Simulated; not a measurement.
# Zone-centre vibrations of BeH₂

BeH₂ (space group P3̄m1, No. 164), with a = 2.312 Å and c = 4.103 Å. The modes were computed with PBEsol by linear response (a plane-wave cutoff of 1197 eV and 12 × 12 × 6 k-points). Each line is drawn with a width of 12 cm⁻¹, chosen for the plot; the lines are those of transverse modes, and the longitudinal ones of polar modes lie higher.

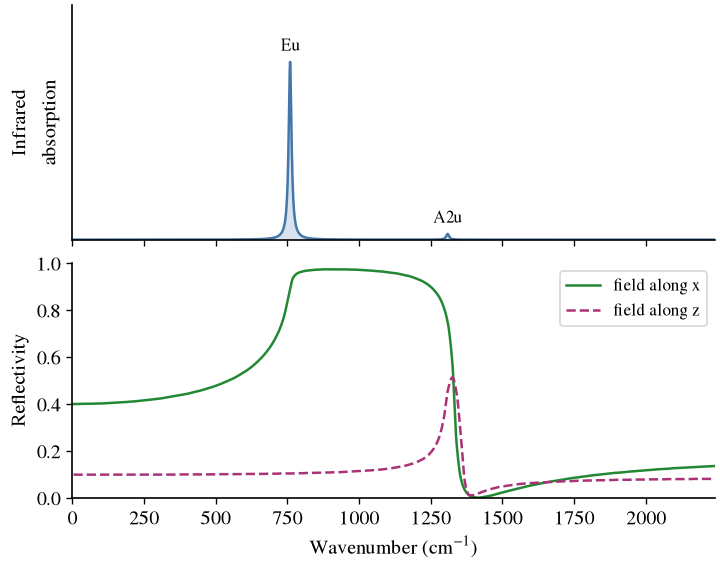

Of the 9 modes at the zone centre three are acoustic. The other 6 lie at four frequencies. In the infrared spectrum the Eu mode at 760.0 cm⁻¹ stands out. With the field along x more than 80 % of the light is reflected from about 745 to 1300 cm⁻¹: the reststrahlen band. The reflectivity treats each mode as an oscillator whose damping is assumed to be 2 % of its frequency.

| frequency (cm⁻¹) | modes | symmetry | infrared (strongest = 100) |
| --- | --- | --- | --- |
| 760.0 | 2 | Eu | 100 |
| 1294.6 | 2 | Eg | 0 |
| 1309.0 | 1 | A2u | 3.2 |
| 1369.4 | 1 | A1g | 0 |

This is a hypothetical crystal: its structure was drawn up for calculations, not measured.

Measured cost: 17 s on 4 threads of Arm Neoverse V2, shared host (DFPT phonons, PBEsol, BeH2, 3 atoms, k-mesh 12×12×6, cutoff 1197.3 eV).
